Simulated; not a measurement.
## Single-point calculation of NaNbF6

The run: single-point calculation of NaNbF6 (P-6, 8 atoms in the cell). Method and program: DFT PBE, scalar-relativistic, plane waves, PAW, no spin polarisation.

The structure was made by a generator, so it may or may not be a known phase. Figures and captions count atoms from 1; the log counts them from 0 in places.

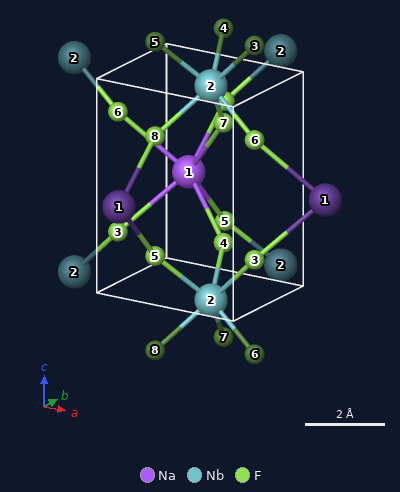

**Figure 1.** The structure as given in the input (ball-and-stick view of the cell of the calculation, seen slightly off an axis; neighbours outside the cell are drawn fainter; atoms are numbered from 1 in the order of the input).

Input file:
```yaml
crystal:
  lattice:
    - [5.320452567, 0.0, 0.0]
    - [-2.6602262835, 4.6076470827, 0.0]
    - [0.0, 0.0, 5.5164703348]
  atoms:
    - { symbol: Na, position: [0.3333333333, 0.6666666667, 0.5] }
    - { symbol: Nb, position: [0.6666666667, 0.3333333333, 0.0] }
    - { symbol: F, position: [0.9642370929, 0.3734925881, 0.2203792894] }
    - { symbol: F, position: [0.6265074119, 0.5907445048, 0.2203792894] }
    - { symbol: F, position: [0.4092554952, 0.0357629071, 0.2203792894] }
    - { symbol: F, position: [0.9642370929, 0.3734925881, 0.7796207106] }
    - { symbol: F, position: [0.6265074119, 0.5907445048, 0.7796207106] }
    - { symbol: F, position: [0.4092554952, 0.0357629071, 0.7796207106] }
basis:
  ecutwfc: 420
kpoints:
  mp_grid: { grid: [6, 6, 4] }
hamiltonian:
  xc: pbe
scf:
  occupations: { method: gaussian, width: 0.02 }
output:
  forces: false
  stress: false
  eigenvalues: true
  eigenstates:
    kpoints:
      - [0.0, 0.0, 0.0]
      - [0.016935527, -0.008467763, 0.0]
      - [-0.016935527, 0.008467763, 0.0]
      - [0.0, 0.014666596, 0.0]
      - [0.0, -0.014666596, 0.0]
      - [0.0, 0.0, 0.01755947]
      - [0.0, 0.0, -0.01755947]
      - [0.011975226, 0.004383237, 0.0]
      - [-0.011975226, -0.004383237, 0.0]
      - [0.011975226, -0.005987613, 0.012416421]
      - [-0.011975226, 0.005987613, -0.012416421]
      - [0.0, 0.01037085, 0.012416421]
      - [0.0, -0.01037085, -0.012416421]
      - [0.009777731, 0.003578898, 0.010137965]
      - [-0.009777731, -0.003578898, -0.010137965]
      - [0.333333, 0.333333, 0.0]
      - [0.350268527, 0.324865237, 0.0]
      - [0.316397473, 0.341800763, 0.0]
      - [0.333333, 0.347999596, 0.0]
      - [0.333333, 0.318666404, 0.0]
      - [0.333333, 0.333333, 0.01755947]
      - [0.333333, 0.333333, -0.01755947]
      - [0.345308226, 0.337716237, 0.0]
      - [0.321357774, 0.328949763, 0.0]
      - [0.345308226, 0.327345387, 0.012416421]
      - [0.321357774, 0.339320613, -0.012416421]
      - [0.333333, 0.34370385, 0.012416421]
      - [0.333333, 0.32296215, -0.012416421]
      - [0.343110731, 0.336911898, 0.010137965]
      - [0.323555269, 0.329754102, -0.010137965]
    e_range: [-6.437472, 6.437472]
checkpoint:
  read: start.run
  write: ck
  compress: false
  write_wavefunctions: false
  write_every: 100000
```

Launched with:
```bash
dft run input.yaml --threads 1 --pin off --max-ram 2560MiB --backend cpu --events-out ev --progress --plain --runs-dir out
```

What the program printed:
```
Warning: checkpoint.read: basis.xc_grid differs: saved 2, current 1 (points along each axis for each point of the dense box; where the key is left out runs that use forces, runs that use the stress, dielectric runs by a finite field, finite-displacement phonons, runs of phonons.displacement_patterns under a GGA or a meta-GGA, phonons by method: dfpt, dielectric runs by the response, runs on support functions, runs on PAW files under a meta-GGA or a hybrid on one, runs at kind: all_electron or under a hybrid on a GGA, runs under a text's formulas of a gradient, and runs on PAW files that evaluate rPW86 or Becke's exchange or LYP's correlation can take a finer level, which can go by the root key accuracy; a number is taken as typed: the saved number, typed, holds this deck to the state's level, where the deck is accepted there); the SCF iterates at this deck's level from the saved density; a trajectory continued from that state goes on on another energy surface; basis.xc_grid: 2, typed and accepted, keeps it on the saved one
Engine: dft, aarch64-unknown-linux-gnu
Pseudopotentials: kind: paw
Pseudopotential: Na, paw, valence charge 9, recommended cutoff 420 eV (normal), Na.paw
Pseudopotential: Nb, paw, valence charge 13, recommended cutoff 420 eV (normal), Nb.paw
Pseudopotential: F, paw, valence charge 7, recommended cutoff 420 eV (normal), F.paw
Functional definition: PBE
  parameter kappa = 0.804
  parameter beta = 0.06672455060314922
  exchange = pbe_x(kappa = kappa, mu = beta*pi^2/3)
  correlation = pbe_c(beta = beta)
Crystal: 8 atoms, lattice volume = 135.235 Å³
Basis set: ecut = 420 eV, 2617 PW (Γ)
Bands: 40, of which v1, the nominal top of the filled ones, is band 32 counted from 1 (31 counted from 0)
Symmetry: 6 space group operations
Space group: P-6 (ITA 174), of the structure as read, at distance tolerance 5.1e-5 Å
k-points: 24 of 144 (time reversal used)
Non-local potential: Na, projectors of the file, l = 0: 3, l = 1: 2, l = 2: 1
Non-local potential: Nb, projectors of the file, l = 0: 3, l = 1: 2, l = 2: 2, l = 3: 1
Non-local potential: F, projectors of the file, l = 0: 2, l = 1: 2, l = 2: 1
PAW form: soft (Blöchl's): semilocal exchange-correlation on the pseudo side does not see the compensation charge
PAW one-centre angular grid: Na, 110 points (default); XC on 64 Gauss nodes
PAW one-centre angular grid: Nb, 590 points (default); XC on 64 Gauss nodes
PAW one-centre angular grid: F, 110 points (default); XC on 64 Gauss nodes
Initial density: read from a saved state, or passed on in memory by an earlier SCF of this step, an earlier step, the calling program or the single point that the run made first
Initial wavefunctions: pseudopotential atomic-orbital guess
Functional: x = pbe(κ = 0.804, μ = 0.2195149727645171), c = pbe(β = 0.06672455060314922)
iter 1 solved again at ethr=3.74e-7 eV; its pass at ethr=3.10e-3 eV (dr2=2.39e-4 eV) is discarded
SCF iter   1: F=—  HF=-10896.962526 eV  |F-HF|=—  |Δ(HF+E_count)|=         —  Δρ=8.60e-6  dr2=5.34e-8  ethr=3.74e-7  ⟨swp⟩=3.0  Hψ=6417  notcnv=0
eigensolver tolerance schedule: the retry pair's looser diagonalisation over-reported the residual by 4479.22 of it (diagonalisation noise at 1.18 of the residual, at the tolerance the schedule requests for it); recorded, not acted on — ethr = c·dr2/N_el stays at c = 1.0e-1
preconditioner: auto → Resta (q_TF=auto, 2.408 Å⁻¹)  ε∞=3.2  [insulator: Δε(μ)=4.937 eV  Ē_g=15.798 eV  σ=0.020 eV  W_gap=1.00  n_scr=28 (ndim 8)  ℏωp=23.5 eV  f_vac=0.324  D(μ)=0.00/eV (n_scr^D=0)  ε∞_Penn≈3.2]
SCF iter   2: F=—  HF=-10896.962515 eV  |F-HF|=—  |Δ(HF+E_count)|=   1.02e-5  Δρ=4.10e-6  dr2=1.78e-8  ethr=8.35e-11  ⟨swp⟩=5.3  Hψ=3042  notcnv=0
SCF iter   3: F=-10896.962515 eV  HF=-10896.962515 eV  |F-HF|=4.00e-9  |Δ(HF+E_count)|=   4.33e-8  Δρ=2.07e-6  dr2=6.30e-9  ethr=2.77e-11  ⟨swp⟩=1.0  Hψ=2397  notcnv=0
SCF 1 converged in 3 iterations: F = -10896.962515 eV  dr2 = 6.30e-9
  greatest PAW one-centre occupation: 0.999 electrons in one spin orbital (limit 2), on the Na atom at site 0 (counted from 0), in its partial waves of l = 0
NSCF: frozen V_eff on 30 k-points
SCF converged after 3 iterations
Free energy (F): -10896.962515 eV
Harris-Foulkes:  -10896.962515 eV  (|F-HF|=4.00e-9)
Internal energy: -10896.962515 eV  (E = F + TS)
E sigma→0 (E₀):  -10896.962515 eV
Fermi energy:    1.695394 eV
--- Per-component energies (eV) ---
  E_band       = -849.850031
  E_kinetic    = 1748.251460
  E_local      = -7389.009676  (includes V_loc(G=0)·N_el)
  E_nonlocal   = 667.947053
  E_hartree    = 2768.635959
  E_xc         = -691.895169
  E_vxc        = -874.459820  (∫ρ·V_xc dr)
  E_paw        = -4536.613708  (= ΣΔE_a)
  E_vpaw       = -539.860843  (= ΣTr[D̂ρ^β])
  E_aug_tail   = 0.012483  (compensation charges beyond the density's cutoff)
  E_ewald      = -3464.290918
  E_smearing   = -0.000000  (= −TS)
  E_closure    = 0.000000  (closes the sum)
  Σ components = -10896.962515   (vs F -10896.962515, Δ=0.00e0)
--- Band table (eV; the first three rows and the last of 24) ---
  k-point 0: bands = ["-54.8499", "-47.8198", "-31.1701", "-31.1295", "-31.1295", "-21.3052", "-20.8538", "-20.8538", "-20.5778", "-20.5778", "-20.3961", "-19.6763", "-19.6763", "-19.5912", "-4.2188", "-4.2188", "-4.1250", "-3.8161", "-3.7925", "-3.7925", "-2.6407", "-2.6407", "-2.4689", "-1.8824", "-1.8824", "-1.8531", "-1.7120", "-1.7120", "-1.4198", "-1.3352", "-0.7733", "-0.7733", "4.2885", "4.9674", "4.9674", "6.7549", "7.3960", "7.3960", "11.4093", "12.2556"]
  k-point 1: bands = ["-54.8499", "-47.8198", "-31.1704", "-31.1294", "-31.1294", "-21.3066", "-20.8963", "-20.8963", "-20.5247", "-20.5247", "-20.3603", "-19.6868", "-19.6868", "-19.6298", "-4.2700", "-4.2700", "-4.0470", "-3.6979", "-3.6979", "-3.6570", "-2.5903", "-2.5903", "-2.5376", "-1.9563", "-1.9563", "-1.8224", "-1.6734", "-1.6734", "-1.6647", "-1.4049", "-0.8698", "-0.8698", "4.3548", "5.0123", "5.0123", "7.1393", "7.3378", "7.3378", "9.7967", "12.9857"]
  k-point 2: bands = ["-54.8499", "-47.8198", "-31.1708", "-31.1293", "-31.1293", "-21.3080", "-20.9295", "-20.9295", "-20.4804", "-20.4804", "-20.3205", "-19.6978", "-19.6978", "-19.6724", "-4.3119", "-4.3119", "-3.9737", "-3.6047", "-3.6047", "-3.4236", "-2.6216", "-2.5384", "-2.5384", "-2.0349", "-2.0349", "-1.9921", "-1.7863", "-1.6315", "-1.6315", "-1.4456", "-0.9730", "-0.9730", "4.4123", "5.0569", "5.0569", "7.2801", "7.2801", "8.0606", "8.3788", "13.2157"]
  k-point 23: bands = ["-54.8499", "-47.8198", "-31.1700", "-31.1308", "-31.1303", "-21.1922", "-20.9434", "-20.9395", "-20.6263", "-20.4906", "-20.3494", "-19.6962", "-19.6424", "-19.6290", "-4.4087", "-4.2138", "-3.7770", "-3.7244", "-3.7162", "-3.3457", "-2.5193", "-2.4295", "-2.3949", "-2.2297", "-2.1622", "-1.8893", "-1.8658", "-1.7978", "-1.5851", "-1.2799", "-1.1170", "-1.0648", "4.2761", "4.9940", "5.0081", "6.9820", "7.2047", "10.2864", "10.4437", "11.0023"]
```

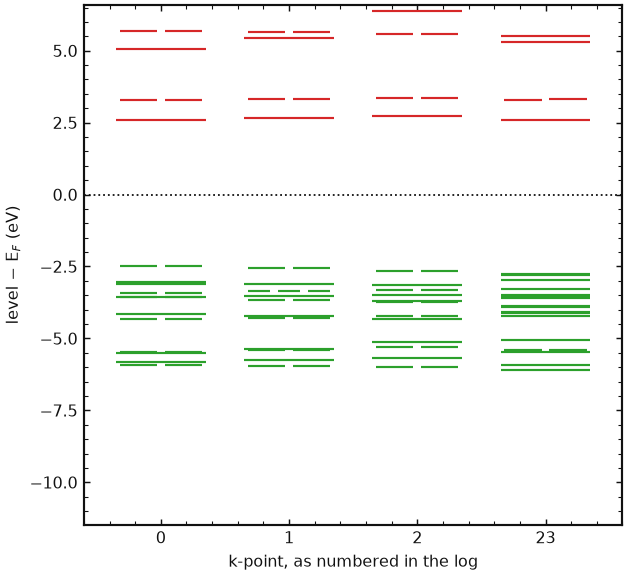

**Figure 2.** Kohn–Sham levels near the Fermi level (dotted) at the few k-points that the log prints; levels within 0.02 eV of each other stand side by side. Among these points the highest filled and lowest empty levels are 5.05 eV apart; the gap on the full mesh, 4.94 eV, has an edge at a point that isn't printed.

Key numbers:

- outcome: converged
- space group (tolerance 0.01 Å): P-6 (174)
- electrons treated: 64
- free energy: −10896.9625 eV
- Fermi energy: 1.695 eV
- gap on the k-point mesh: 4.94 eV
- hardware: 1 thread of Arm Neoverse V2, 24 GiB of memory available, shared host
- wall time: 20 s
- peak memory: 0.36 GiB
